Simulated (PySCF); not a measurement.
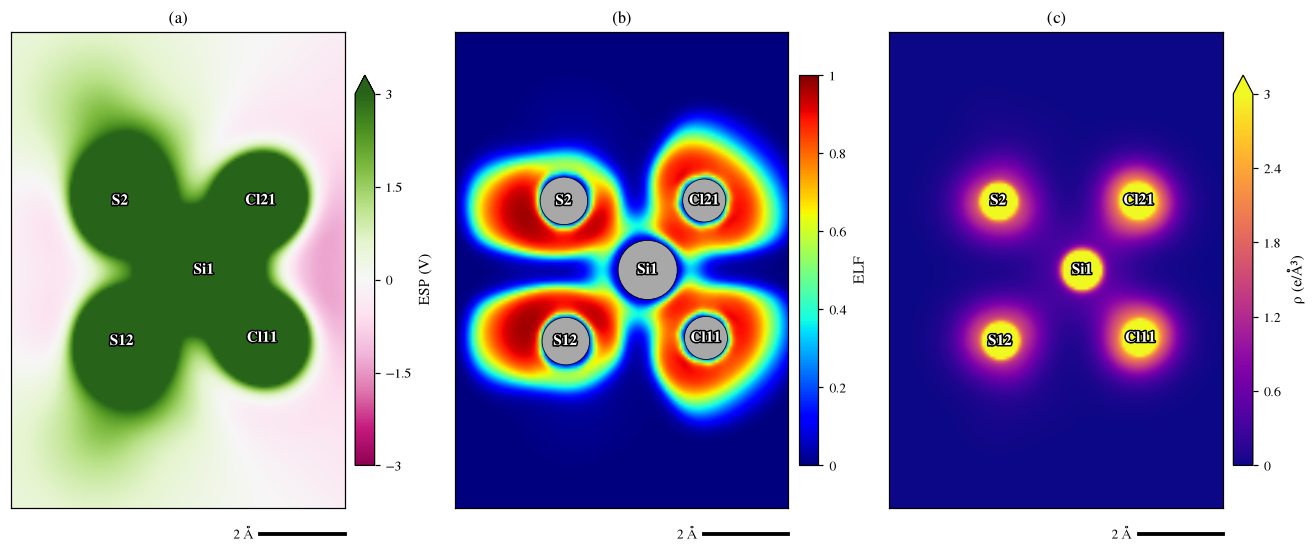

The picture shows: Cl4Si···C2H6S···C2H6S (cis-Si(SMe2)2Cl4). (a) molecular electrostatic potential; (b) electron localisation function; (c) electron density on the plane of atoms Cl11, Si1 and Cl21. Grey discs cover the atomic cores in the ELF map.

Geometry: PBE0-D3(BJ)/def2-SVP.

The calculation used PySCF 2.14.0, PBE0/pcSseg-1, SCF density, gas phase, non-relativistic.

Input file:

```
{"job": {"kind": "nmr", "xc": "PBE0", "basis": "pcSseg-1"}, "charge": 0, "multiplicity": 1}
Si    -0.845448     0.032143    -0.839550
S     -0.633538    -0.056017     1.718819
C     -1.695602    -1.415916     2.236380
C     -1.624675     1.318421     2.330224
H     -2.647438    -1.365934     1.688526
H     -1.853651    -1.340687     3.321100
H     -1.177180    -2.348937     1.991932
H     -2.579200     1.351777     1.785821
H     -1.784253     1.180772     3.408519
H     -1.061215     2.239006     2.144768
Cl    -0.656028     0.085951    -2.950101
S      1.712282     0.006460    -0.629218
C      2.288190     1.391420    -1.626643
C      2.269306    -1.343994    -1.682611
H      1.746631     1.403352    -2.583403
H      3.370598     1.283155    -1.780649
H      2.073893     2.309545    -1.069611
H      1.742342    -1.297079    -2.646385
H      3.356528    -1.257747    -1.815978
H      2.022128    -2.281277    -1.173001
Cl    -2.957047     0.050904    -0.650966
Cl    -0.583610     2.152182    -0.541916
Cl    -0.625732    -2.107829    -0.657788
```

Launched as:

```sh
OMP_NUM_THREADS=2 python probes_run.py task.json out
```

What does the map show?

Answer.
- The section cuts through Si, S and Cl sites.
- Si1···S12 (2.57 Å): the density falls to about 0.33 e/Å³ on the way; the ELF peaks at about 0.95 between the atoms.
- Si–Cl (2.12 Å): ρ is about 0.83 e/Å³ halfway; the ELF peaks at about 0.90 between the atoms (a shared but strongly polarised pair).
- The ELF also peaks beside S12, Cl11, Cl21 and S2, away from the bonds: lone-pair regions.
- Outside the dense part of the complex the potential is most negative (−1.4 V) near Cl11 and Cl21.

Run time: the PBE0/pcSseg-1 NMR shielding run behind this (23 atoms in its input) needed 43 s on 2 threads of AMD EPYC 9R45, with a peak memory of 2.5 GiB. The host was shared with other jobs.
